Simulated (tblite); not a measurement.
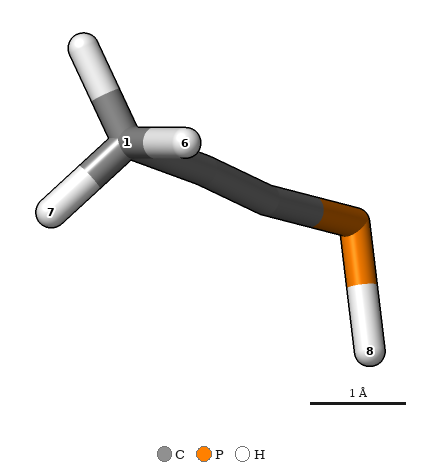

Figure 1. The structure as given in the input (stick view, seen at a tilt; atoms are numbered from 1 in the order of the input).

**Energy and gradient calculation, with input and output: C3H4P (charge −1)**

System: C3H4P, charge −1, SMILES CC#C[PH-].
Method: GFN1-xTB, U-SCC (tblite 0.8.0).

The geometry comes from this level: GFN2-xTB.

The input (script.py)
```python
"""GFN1-xTB energy and gradient with ASE"""
import json
import numpy as np
from ase import Atoms
from ase.units import Bohr
from tblite.ase import TBLite
from ase.units import kcal, mol as mol_
from ase.units import Debye

atoms = Atoms(["C", "C", "C", "P", "H", "H", "H", "H"], positions=Bohr * np.array([
    [0.021751, 2.673811, -0.927893],
    [0.287919, 0.125043, 0.073473],
    [0.391324, -2.025635, 0.850641],
    [0.920939, -5.018073, 2.068400],
    [1.881827, 3.559318, -1.129678],
    [-1.125105, 3.866739, 0.321934],
    [-0.881727, 2.649245, -2.793563],
    [-1.496947, -5.830448, 1.536706],
]))
start = atoms.get_positions()

atoms.calc = TBLite(
    method="GFN1-xTB",
    charge=-1,
    accuracy=0.1,
    spin_polarization=1.0,
    verbosity=0,
)
print(f"Potential energy: {atoms.get_potential_energy() / (kcal / mol_):.6f} kcal/mol")
print(f"Dipole: {np.linalg.norm(atoms.get_dipole_moment()) / Debye:.4f} D")
print("Charges:", np.round(atoms.get_charges(), 4))
print("Forces (eV/angstrom):")
for a, F in zip(atoms, atoms.get_forces()):
    print(f"{a.symbol:<2} {F[0]:11.6f} {F[1]:11.6f} {F[2]:11.6f}")
json.dump(dict(energy=atoms.get_potential_energy(), forces=atoms.get_forces().tolist(), dipole=atoms.get_dipole_moment().tolist(), charges=atoms.get_charges().tolist(),
               symbols=atoms.get_chemical_symbols(), start=start.tolist(), final=atoms.positions.tolist()), open("results.json", "w"))
```

Run on 1 thread of Intel Xeon @ 2.70GHz, 189 GiB of memory available, shared host.

Run as:
```bash
python script.py
```

What the program printed
```
Potential energy: -7030.446084 kcal/mol
Dipole: 7.6470 D
Charges: [-0.0291 -0.3066 -0.1362 -0.3349 -0.0224 -0.0304 -0.0257 -0.1149]
Forces (eV/angstrom):
C     0.036187    0.186639   -0.083225
C    -0.093181    1.706941   -0.629724
C     0.199482   -2.691395    0.993244
P     1.022956    0.667714    0.112632
H     0.065256    0.160834   -0.050623
H    -0.090055    0.238492    0.020609
H    -0.059751    0.131718   -0.139405
H    -1.080895   -0.400942   -0.223508
```

Results in brief

- outcome: converged
- total energy: −11.203729 hartree
- largest force: 2.876 eV/Å
- peak memory: 0.066 GiB

Timing: the tblite run behind this (8 atoms in its input) needed 0.35 s on one thread of Intel Xeon at 2.7 GHz. The machine was shared with other jobs.
